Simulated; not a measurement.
**Molecular dynamics, with input and output: MoH$_{2}$Cl$_{3}$F$_{3}$ (part 1 of 5)**

- system: MoH$_{2}$Cl$_{3}$F$_{3}$
- method: RKS LDA/def2-SVP

It belongs to a series of runs on one base structure; here: dynamics from the highest image of the converged band. Figures and captions count atoms from 1; the log counts them from 0 in places.

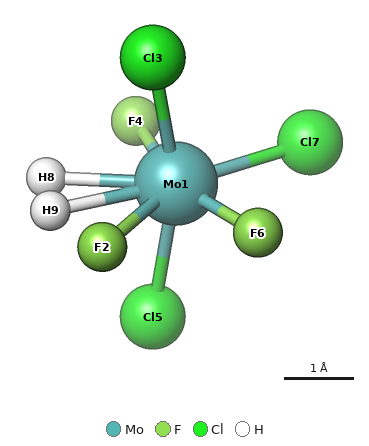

The input geometry (ball-and-stick view, seen at a tilt; atoms are numbered from 1 in the order of the input). Sticks mark near contacts. Bond lengths as drawn: Cl–Mo 2.26 to 2.29 Å, F–Mo 1.83 to 2.09 Å and H–Mo 1.91 to 2.00 Å.

## Input
```yaml
crystal:
  periodic: [false, false, false]
  atoms:
    - { symbol: Mo, position_ang: [-0.197376, 0.105745, -0.088262] }
    - { symbol: F, position_ang: [-0.457785, -0.501686, 1.891044] }
    - { symbol: Cl, position_ang: [1.910753, 0.541619, 0.59869] }
    - { symbol: F, position_ang: [-0.288304, 1.799537, -0.849616] }
    - { symbol: Cl, position_ang: [-2.452113, -0.029241, -0.151043] }
    - { symbol: F, position_ang: [0.030045, -1.71204, -0.029164] }
    - { symbol: Cl, position_ang: [0.239548, -0.337689, -2.290622] }
    - { symbol: H, position_ang: [-0.594585, 1.488679, 1.170269] }
    - { symbol: H, position_ang: [-0.59938, 0.761976, 1.752802] }
basis:
  gaussian: { orbitals: def2-SVP }
hamiltonian:
  xc: lda
md:
  timestep: 0.5
  n_steps: 200
  ensemble: nve
  temperature: 100.0
  initial_velocities: maxwell_boltzmann
  seed: 8653
```

Hardware: 4 threads of Intel Xeon (Sapphire Rapids), 32 GiB of memory available, shared host.

Command:
```bash
dft run input.yaml --threads 4 --pin off --max-ram 5120MiB --backend cpu --events-out ev --progress --plain --runs-dir out
```

## Output
```
Engine: dft, x86_64-unknown-linux-gnu
Functional definition: SPW92
  exchange = slater_x
  correlation = pw_c
1448 factors; their error is unknown
mean field evaluation 1: about -47410.5536 eV, gradient 6.0e1 eV
mean field evaluation 2: about -47172.0245 eV, gradient 3.3e2 eV
mean field evaluation 4: about -47415.6396 eV, gradient 2.2e1 eV
mean field evaluation 8: about -47417.0546 eV, gradient 8.4e-1 eV
mean field evaluation 16: about -47416.9793 eV, gradient 3.1e-3 eV
mean field -47416.97927744 eV, -1742.5418480630 hartree, gradient 5.8e-5 eV, S^2 0.000000; 0 other end points of the search recorded, 0 dependent functions left out
the calculation of the forces begins
reference -47416.97934842 eV, -1742.5418506715 hartree; 47, 47 occupied and 90, 90 virtual orbitals, 1448 factors
md step     0: t =     0.00 fs  T =   100.0 K  F+E_penalty+E_count = -47416.97927744 eV  E_kin = 0.090482 eV  conserved = -47416.88879544 eV  (34 SCF iters)
these checks for a lower state are left out or cut short: starts, cluster_reference, orbital_swaps, neighbouring_geometries, increment
1448 factors; their error is unknown
mean field -47416.97807815 eV, -1742.5418039898 hartree, gradient 1.4e-5 eV, S^2 0.000000; 0 other end points of the search recorded, 0 dependent functions left out
the calculation of the forces begins
reference -47416.97814911 eV, -1742.5418065977 hartree; 47, 47 occupied and 90, 90 virtual orbitals, 1448 factors
md step     1: t =     0.50 fs  T =    98.7 K  F+E_penalty+E_count = -47416.97807815 eV  E_kin = 0.089277 eV  conserved = -47416.88880126 eV  (35 SCF iters)
[... from here on the SCF iterations and repeated set-up lines of each step are left out, up to the last step ...]
md step     2: t =     1.00 fs  T =    94.8 K  F+E_penalty+E_count = -47416.97455211 eV  E_kin = 0.085775 eV  conserved = -47416.88877726 eV  (35 SCF iters)
md step     3: t =     1.50 fs  T =    88.9 K  F+E_penalty+E_count = -47416.96915375 eV  E_kin = 0.080431 eV  conserved = -47416.88872246 eV  (35 SCF iters)
md step     4: t =     2.00 fs  T =    81.9 K  F+E_penalty+E_count = -47416.96279663 eV  E_kin = 0.074149 eV  conserved = -47416.88864792 eV  (36 SCF iters)
md step     5: t =     2.50 fs  T =    75.3 K  F+E_penalty+E_count = -47416.95668316 eV  E_kin = 0.068109 eV  conserved = -47416.88857378 eV  (36 SCF iters)
md step     6: t =     3.00 fs  T =    70.1 K  F+E_penalty+E_count = -47416.95198592 eV  E_kin = 0.063461 eV  conserved = -47416.88852474 eV  (36 SCF iters)
md step     7: t =     3.50 fs  T =    67.4 K  F+E_penalty+E_count = -47416.94947218 eV  E_kin = 0.060954 eV  conserved = -47416.88851857 eV  (36 SCF iters)
md step     8: t =     4.00 fs  T =    67.1 K  F+E_penalty+E_count = -47416.94923788 eV  E_kin = 0.060681 eV  conserved = -47416.88855689 eV  (36 SCF iters)
md step     9: t =     4.50 fs  T =    68.6 K  F+E_penalty+E_count = -47416.95068735 eV  E_kin = 0.062064 eV  conserved = -47416.88862379 eV  (36 SCF iters)
md step    10: t =     5.00 fs  T =    70.8 K  F+E_penalty+E_count = -47416.95277387 eV  E_kin = 0.064080 eV  conserved = -47416.88869425 eV  (36 SCF iters)
md step    11: t =     5.50 fs  T =    72.5 K  F+E_penalty+E_count = -47416.95438094 eV  E_kin = 0.065635 eV  conserved = -47416.88874574 eV  (36 SCF iters)
md step    12: t =     6.00 fs  T =    72.8 K  F+E_penalty+E_count = -47416.95467220 eV  E_kin = 0.065906 eV  conserved = -47416.88876609 eV  (36 SCF iters)
md step    13: t =     6.50 fs  T =    71.3 K  F+E_penalty+E_count = -47416.95328915 eV  E_kin = 0.064534 eV  conserved = -47416.88875482 eV  (36 SCF iters)
md step    14: t =     7.00 fs  T =    68.1 K  F+E_penalty+E_count = -47416.95037162 eV  E_kin = 0.061652 eV  conserved = -47416.88871993 eV  (36 SCF iters)
md step    15: t =     7.50 fs  T =    63.9 K  F+E_penalty+E_count = -47416.94644678 eV  E_kin = 0.057775 eV  conserved = -47416.88867153 eV  (36 SCF iters)
md step    16: t =     8.00 fs  T =    59.3 K  F+E_penalty+E_count = -47416.94226276 eV  E_kin = 0.053642 eV  conserved = -47416.88862070 eV  (36 SCF iters)
md step    17: t =     8.50 fs  T =    55.3 K  F+E_penalty+E_count = -47416.93861523 eV  E_kin = 0.050039 eV  conserved = -47416.88857649 eV  (36 SCF iters)
md step    18: t =     9.00 fs  T =    52.7 K  F+E_penalty+E_count = -47416.93620174 eV  E_kin = 0.047656 eV  conserved = -47416.88854553 eV  (35 SCF iters)
md step    19: t =     9.50 fs  T =    51.9 K  F+E_penalty+E_count = -47416.93551103 eV  E_kin = 0.046978 eV  conserved = -47416.88853254 eV  (37 SCF iters)
md step    20: t =    10.00 fs  T =    53.3 K  F+E_penalty+E_count = -47416.93674471 eV  E_kin = 0.048204 eV  conserved = -47416.88854066 eV  (36 SCF iters)
md step    21: t =    10.50 fs  T =    56.6 K  F+E_penalty+E_count = -47416.93976788 eV  E_kin = 0.051197 eV  conserved = -47416.88857129 eV  (35 SCF iters)
md step    22: t =    11.00 fs  T =    61.3 K  F+E_penalty+E_count = -47416.94409153 eV  E_kin = 0.055468 eV  conserved = -47416.88862339 eV  (35 SCF iters)
md step    23: t =    11.50 fs  T =    66.5 K  F+E_penalty+E_count = -47416.94889913 eV  E_kin = 0.060207 eV  conserved = -47416.88869180 eV  (35 SCF iters)
md step    24: t =    12.00 fs  T =    71.1 K  F+E_penalty+E_count = -47416.95314076 eV  E_kin = 0.064375 eV  conserved = -47416.88876538 eV  (35 SCF iters)
md step    25: t =    12.50 fs  T =    73.9 K  F+E_penalty+E_count = -47416.95572156 eV  E_kin = 0.066896 eV  conserved = -47416.88882572 eV  (35 SCF iters)
md step    26: t =    13.00 fs  T =    74.0 K  F+E_penalty+E_count = -47416.95579554 eV  E_kin = 0.066946 eV  conserved = -47416.88884925 eV  (35 SCF iters)
md step    27: t =    13.50 fs  T =    71.1 K  F+E_penalty+E_count = -47416.95312424 eV  E_kin = 0.064309 eV  conserved = -47416.88881510 eV  (35 SCF iters)
md step    28: t =    14.00 fs  T =    65.9 K  F+E_penalty+E_count = -47416.94837291 eV  E_kin = 0.059653 eV  conserved = -47416.88871950 eV  (35 SCF iters)
md step    29: t =    14.50 fs  T =    60.3 K  F+E_penalty+E_count = -47416.94313378 eV  E_kin = 0.054546 eV  conserved = -47416.88858790 eV  (35 SCF iters)
md step    30: t =    15.00 fs  T =    56.4 K  F+E_penalty+E_count = -47416.93950036 eV  E_kin = 0.051026 eV  conserved = -47416.88847452 eV  (35 SCF iters)
md step    31: t =    15.50 fs  T =    56.1 K  F+E_penalty+E_count = -47416.93923509 eV  E_kin = 0.050799 eV  conserved = -47416.88843637 eV  (35 SCF iters)
md step    32: t =    16.00 fs  T =    60.1 K  F+E_penalty+E_count = -47416.94291821 eV  E_kin = 0.054421 eV  conserved = -47416.88849686 eV  (35 SCF iters)
md step    33: t =    16.50 fs  T =    67.4 K  F+E_penalty+E_count = -47416.94960818 eV  E_kin = 0.060980 eV  conserved = -47416.88862780 eV  (36 SCF iters)
md step    34: t =    17.00 fs  T =    75.7 K  F+E_penalty+E_count = -47416.95726829 eV  E_kin = 0.068501 eV  conserved = -47416.88876757 eV  (36 SCF iters)
md step    35: t =    17.50 fs  T =    82.7 K  F+E_penalty+E_count = -47416.96369679 eV  E_kin = 0.074838 eV  conserved = -47416.88885894 eV  (36 SCF iters)
md step    36: t =    18.00 fs  T =    86.8 K  F+E_penalty+E_count = -47416.96741045 eV  E_kin = 0.078535 eV  conserved = -47416.88887541 eV  (36 SCF iters)
md step    37: t =    18.50 fs  T =    87.6 K  F+E_penalty+E_count = -47416.96807779 eV  E_kin = 0.079254 eV  conserved = -47416.88882364 eV  (36 SCF iters)
md step    38: t =    19.00 fs  T =    85.9 K  F+E_penalty+E_count = -47416.96644753 eV  E_kin = 0.077718 eV  conserved = -47416.88872933 eV  (36 SCF iters)
md step    39: t =    19.50 fs  T =    83.3 K  F+E_penalty+E_count = -47416.96396280 eV  E_kin = 0.075340 eV  conserved = -47416.88862295 eV  (36 SCF iters)
md step    40: t =    20.00 fs  T =    81.5 K  F+E_penalty+E_count = -47416.96228428 eV  E_kin = 0.073754 eV  conserved = -47416.88853067 eV  (36 SCF iters)
md step    41: t =    20.50 fs  T =    82.2 K  F+E_penalty+E_count = -47416.96286617 eV  E_kin = 0.074394 eV  conserved = -47416.88847180 eV  (35 SCF iters)
md step    42: t =    21.00 fs  T =    86.4 K  F+E_penalty+E_count = -47416.96663622 eV  E_kin = 0.078177 eV  conserved = -47416.88845941 eV  (35 SCF iters)
md step    43: t =    21.50 fs  T =    94.3 K  F+E_penalty+E_count = -47416.97378251 eV  E_kin = 0.085282 eV  conserved = -47416.88850067 eV  (36 SCF iters)
md step    44: t =    22.00 fs  T =   105.1 K  F+E_penalty+E_count = -47416.98364842 eV  E_kin = 0.095054 eV  conserved = -47416.88859469 eV  (36 SCF iters)
md step    45: t =    22.50 fs  T =   117.2 K  F+E_penalty+E_count = -47416.99476978 eV  E_kin = 0.106042 eV  conserved = -47416.88872760 eV  (36 SCF iters)
md step    46: t =    23.00 fs  T =   128.5 K  F+E_penalty+E_count = -47417.00512805 eV  E_kin = 0.116262 eV  conserved = -47416.88886602 eV  (36 SCF iters)
md step    47: t =    23.50 fs  T =   136.8 K  F+E_penalty+E_count = -47417.01270437 eV  E_kin = 0.123749 eV  conserved = -47416.88895564 eV  (36 SCF iters)
md step    48: t =    24.00 fs  T =   140.8 K  F+E_penalty+E_count = -47417.01632696 eV  E_kin = 0.127390 eV  conserved = -47416.88893665 eV  (36 SCF iters)
md step    49: t =    24.50 fs  T =   141.2 K  F+E_penalty+E_count = -47417.01654937 eV  E_kin = 0.127768 eV  conserved = -47416.88878145 eV  (36 SCF iters)
md step    50: t =    25.00 fs  T =   140.8 K  F+E_penalty+E_count = -47417.01597057 eV  E_kin = 0.127428 eV  conserved = -47416.88854254 eV  (36 SCF iters)
md step    51: t =    25.50 fs  T =   143.7 K  F+E_penalty+E_count = -47417.01835634 eV  E_kin = 0.130004 eV  conserved = -47416.88835200 eV  (36 SCF iters)
md step    52: t =    26.00 fs  T =   152.8 K  F+E_penalty+E_count = -47417.02663401 eV  E_kin = 0.138295 eV  conserved = -47416.88833908 eV  (36 SCF iters)
md step    53: t =    26.50 fs  T =   168.5 K  F+E_penalty+E_count = -47417.04099577 eV  E_kin = 0.152475 eV  conserved = -47416.88852035 eV  (34 SCF iters)
md step    54: t =    27.00 fs  T =   187.8 K  F+E_penalty+E_count = -47417.05867582 eV  E_kin = 0.169896 eV  conserved = -47416.88877944 eV  (35 SCF iters)
md step    55: t =    27.50 fs  T =   206.3 K  F+E_penalty+E_count = -47417.07567307 eV  E_kin = 0.186709 eV  conserved = -47416.88896392 eV  (35 SCF iters)
md step    56: t =    28.00 fs  T =   221.1 K  F+E_penalty+E_count = -47417.08905026 eV  E_kin = 0.200059 eV  conserved = -47416.88899105 eV  (35 SCF iters)
md step    57: t =    28.50 fs  T =   231.4 K  F+E_penalty+E_count = -47417.09825142 eV  E_kin = 0.209377 eV  conserved = -47416.88887409 eV  (35 SCF iters)
md step    58: t =    29.00 fs  T =   239.0 K  F+E_penalty+E_count = -47417.10497734 eV  E_kin = 0.216294 eV  conserved = -47416.88868382 eV  (35 SCF iters)
md step    59: t =    29.50 fs  T =   247.2 K  F+E_penalty+E_count = -47417.11213826 eV  E_kin = 0.223638 eV  conserved = -47416.88849984 eV  (35 SCF iters)
md step    60: t =    30.00 fs  T =   258.9 K  F+E_penalty+E_count = -47417.12260107 eV  E_kin = 0.234215 eV  conserved = -47416.88838616 eV  (34 SCF iters)
md step    61: t =    30.50 fs  T =   276.0 K  F+E_penalty+E_count = -47417.13815663 eV  E_kin = 0.249774 eV  conserved = -47416.88838258 eV  (36 SCF iters)
md step    62: t =    31.00 fs  T =   298.8 K  F+E_penalty+E_count = -47417.15886923 eV  E_kin = 0.270366 eV  conserved = -47416.88850324 eV  (34 SCF iters)
md step    63: t =    31.50 fs  T =   325.1 K  F+E_penalty+E_count = -47417.18287852 eV  E_kin = 0.294151 eV  conserved = -47416.88872749 eV  (34 SCF iters)
md step    64: t =    32.00 fs  T =   351.2 K  F+E_penalty+E_count = -47417.20679316 eV  E_kin = 0.317808 eV  conserved = -47416.88898500 eV  (34 SCF iters)
md step    65: t =    32.50 fs  T =   373.2 K  F+E_penalty+E_count = -47417.22685297 eV  E_kin = 0.337698 eV  conserved = -47416.88915504 eV  (34 SCF iters)
md step    66: t =    33.00 fs  T =   388.7 K  F+E_penalty+E_count = -47417.24079966 eV  E_kin = 0.351688 eV  conserved = -47416.88911166 eV  (34 SCF iters)
md step    67: t =    33.50 fs  T =   398.8 K  F+E_penalty+E_count = -47417.24970437 eV  E_kin = 0.360878 eV  conserved = -47416.88882589 eV  (34 SCF iters)
md step    68: t =    34.00 fs  T =   408.6 K  F+E_penalty+E_count = -47417.25820720 eV  E_kin = 0.369748 eV  conserved = -47416.88845909 eV  (34 SCF iters)
md step    69: t =    34.50 fs  T =   424.0 K  F+E_penalty+E_count = -47417.27195184 eV  E_kin = 0.383656 eV  conserved = -47416.88829571 eV  (34 SCF iters)
md step    70: t =    35.00 fs  T =   447.5 K  F+E_penalty+E_count = -47417.29339530 eV  E_kin = 0.404907 eV  conserved = -47416.88848853 eV  (34 SCF iters)
md step    71: t =    35.50 fs  T =   476.0 K  F+E_penalty+E_count = -47417.31962167 eV  E_kin = 0.430726 eV  conserved = -47416.88889528 eV  (35 SCF iters)
md step    72: t =    36.00 fs  T =   503.1 K  F+E_penalty+E_count = -47417.34442234 eV  E_kin = 0.455200 eV  conserved = -47416.88922266 eV  (35 SCF iters)
md step    73: t =    36.50 fs  T =   523.1 K  F+E_penalty+E_count = -47417.36264059 eV  E_kin = 0.473353 eV  conserved = -47416.88928786 eV  (35 SCF iters)
md step    74: t =    37.00 fs  T =   534.8 K  F+E_penalty+E_count = -47417.37303456 eV  E_kin = 0.483926 eV  conserved = -47416.88910893 eV  (35 SCF iters)
md step    75: t =    37.50 fs  T =   540.8 K  F+E_penalty+E_count = -47417.37817053 eV  E_kin = 0.489349 eV  conserved = -47416.88882189 eV  (35 SCF iters)
md step    76: t =    38.00 fs  T =   545.8 K  F+E_penalty+E_count = -47417.38242767 eV  E_kin = 0.493858 eV  conserved = -47416.88856935 eV  (33 SCF iters)
md step    77: t =    38.50 fs  T =   554.0 K  F+E_penalty+E_count = -47417.38975176 eV  E_kin = 0.501304 eV  conserved = -47416.88844798 eV  (33 SCF iters)
md step    78: t =    39.00 fs  T =   567.6 K  F+E_penalty+E_count = -47417.40206371 eV  E_kin = 0.513564 eV  conserved = -47416.88849992 eV  (34 SCF iters)
md step    79: t =    39.50 fs  T =   585.6 K  F+E_penalty+E_count = -47417.41855661 eV  E_kin = 0.529844 eV  conserved = -47416.88871281 eV  (34 SCF iters)
md step    80: t =    40.00 fs  T =   604.4 K  F+E_penalty+E_count = -47417.43590810 eV  E_kin = 0.546892 eV  conserved = -47416.88901652 eV  (34 SCF iters)
md step    81: t =    40.50 fs  T =   619.1 K  F+E_penalty+E_count = -47417.44946155 eV  E_kin = 0.560184 eV  conserved = -47416.88927762 eV  (34 SCF iters)
md step    82: t =    41.00 fs  T =   625.6 K  F+E_penalty+E_count = -47417.45535420 eV  E_kin = 0.566021 eV  conserved = -47416.88933343 eV  (34 SCF iters)
md step    83: t =    41.50 fs  T =   623.2 K  F+E_penalty+E_count = -47417.45298042 eV  E_kin = 0.563888 eV  conserved = -47416.88909232 eV  (36 SCF iters)
md step    84: t =    42.00 fs  T =   616.2 K  F+E_penalty+E_count = -47417.44621258 eV  E_kin = 0.557548 eV  conserved = -47416.88866474 eV  (33 SCF iters)
md step    85: t =    42.50 fs  T =   611.4 K  F+E_penalty+E_count = -47417.44156506 eV  E_kin = 0.553205 eV  conserved = -47416.88836008 eV  (33 SCF iters)
md step    86: t =    43.00 fs  T =   613.6 K  F+E_penalty+E_count = -47417.44359411 eV  E_kin = 0.555161 eV  conserved = -47416.88843298 eV  (33 SCF iters)
md step    87: t =    43.50 fs  T =   621.6 K  F+E_penalty+E_count = -47417.45122338 eV  E_kin = 0.562404 eV  conserved = -47416.88881897 eV  (34 SCF iters)
md step    88: t =    44.00 fs  T =   629.4 K  F+E_penalty+E_count = -47417.45867585 eV  E_kin = 0.569473 eV  conserved = -47416.88920331 eV  (34 SCF iters)
md step    89: t =    44.50 fs  T =   630.8 K  F+E_penalty+E_count = -47417.46005724 eV  E_kin = 0.570727 eV  conserved = -47416.88933048 eV  (34 SCF iters)
md step    90: t =    45.00 fs  T =   623.4 K  F+E_penalty+E_count = -47417.45325011 eV  E_kin = 0.564078 eV  conserved = -47416.88917233 eV  (34 SCF iters)
md step    91: t =    45.50 fs  T =   609.7 K  F+E_penalty+E_count = -47417.44052613 eV  E_kin = 0.551664 eV  conserved = -47416.88886230 eV  (34 SCF iters)
md step    92: t =    46.00 fs  T =   594.7 K  F+E_penalty+E_count = -47417.42662666 eV  E_kin = 0.538064 eV  conserved = -47416.88856226 eV  (34 SCF iters)
md step    93: t =    46.50 fs  T =   583.4 K  F+E_penalty+E_count = -47417.41624527 eV  E_kin = 0.527858 eV  conserved = -47416.88838756 eV  (34 SCF iters)
md step    94: t =    47.00 fs  T =   578.8 K  F+E_penalty+E_count = -47417.41214614 eV  E_kin = 0.523755 eV  conserved = -47416.88839143 eV  (34 SCF iters)
md step    95: t =    47.50 fs  T =   581.0 K  F+E_penalty+E_count = -47417.41426671 eV  E_kin = 0.525697 eV  conserved = -47416.88856935 eV  (33 SCF iters)
md step    96: t =    48.00 fs  T =   586.8 K  F+E_penalty+E_count = -47417.41979581 eV  E_kin = 0.530938 eV  conserved = -47416.88885787 eV  (33 SCF iters)
md step    97: t =    48.50 fs  T =   591.4 K  F+E_penalty+E_count = -47417.42423963 eV  E_kin = 0.535109 eV  conserved = -47416.88913073 eV  (33 SCF iters)
md step    98: t =    49.00 fs  T =   590.4 K  F+E_penalty+E_count = -47417.42346499 eV  E_kin = 0.534243 eV  conserved = -47416.88922218 eV  (33 SCF iters)
md step    99: t =    49.50 fs  T =   582.7 K  F+E_penalty+E_count = -47417.41624235 eV  E_kin = 0.527224 eV  conserved = -47416.88901810 eV  (33 SCF iters)
md step   100: t =    50.00 fs  T =   571.7 K  F+E_penalty+E_count = -47417.40584303 eV  E_kin = 0.517252 eV  conserved = -47416.88859092 eV  (33 SCF iters)
md step   101: t =    50.50 fs  T =   564.2 K  F+E_penalty+E_count = -47417.39876103 eV  E_kin = 0.510527 eV  conserved = -47416.88823401 eV  (33 SCF iters)
md step   102: t =    51.00 fs  T =   565.9 K  F+E_penalty+E_count = -47417.40031760 eV  E_kin = 0.512078 eV  conserved = -47416.88823970 eV  (34 SCF iters)
md step   103: t =    51.50 fs  T =   576.7 K  F+E_penalty+E_count = -47417.41043268 eV  E_kin = 0.521832 eV  conserved = -47416.88860092 eV  (34 SCF iters)
md step   104: t =    52.00 fs  T =   590.9 K  F+E_penalty+E_count = -47417.42371482 eV  E_kin = 0.534694 eV  conserved = -47416.88902107 eV  (34 SCF iters)
md step   105: t =    52.50 fs  T =   601.8 K  F+E_penalty+E_count = -47417.43376982 eV  E_kin = 0.544559 eV  conserved = -47416.88921123 eV  (35 SCF iters)
md step   106: t =    53.00 fs  T =   606.1 K  F+E_penalty+E_count = -47417.43753470 eV  E_kin = 0.548428 eV  conserved = -47416.88910660 eV  (34 SCF iters)
md step   107: t =    53.50 fs  T =   605.2 K  F+E_penalty+E_count = -47417.43644230 eV  E_kin = 0.547616 eV  conserved = -47416.88882583 eV  (34 SCF iters)
md step   108: t =    54.00 fs  T =   603.7 K  F+E_penalty+E_count = -47417.43475389 eV  E_kin = 0.546219 eV  conserved = -47416.88853480 eV  (34 SCF iters)
md step   109: t =    54.50 fs  T =   606.4 K  F+E_penalty+E_count = -47417.43700406 eV  E_kin = 0.548645 eV  conserved = -47416.88835881 eV  (34 SCF iters)
md step   110: t =    55.00 fs  T =   616.3 K  F+E_penalty+E_count = -47417.44597055 eV  E_kin = 0.557611 eV  conserved = -47416.88836000 eV  (34 SCF iters)
md step   111: t =    55.50 fs  T =   633.4 K  F+E_penalty+E_count = -47417.46162976 eV  E_kin = 0.573089 eV  conserved = -47416.88854124 eV  (34 SCF iters)
md step   112: t =    56.00 fs  T =   654.6 K  F+E_penalty+E_count = -47417.48110858 eV  E_kin = 0.592262 eV  conserved = -47416.88884636 eV  (33 SCF iters)
md step   113: t =    56.50 fs  T =   674.7 K  F+E_penalty+E_count = -47417.49963217 eV  E_kin = 0.610477 eV  conserved = -47416.88915521 eV  (33 SCF iters)
```

Time and hardware: the LDA/def2-SVP dynamics run behind this (9 atoms in its input) took 2.8 min of wall time on 4 threads of Intel Xeon Platinum 8488C (Sapphire Rapids). The machine was shared, and the program was a development build.
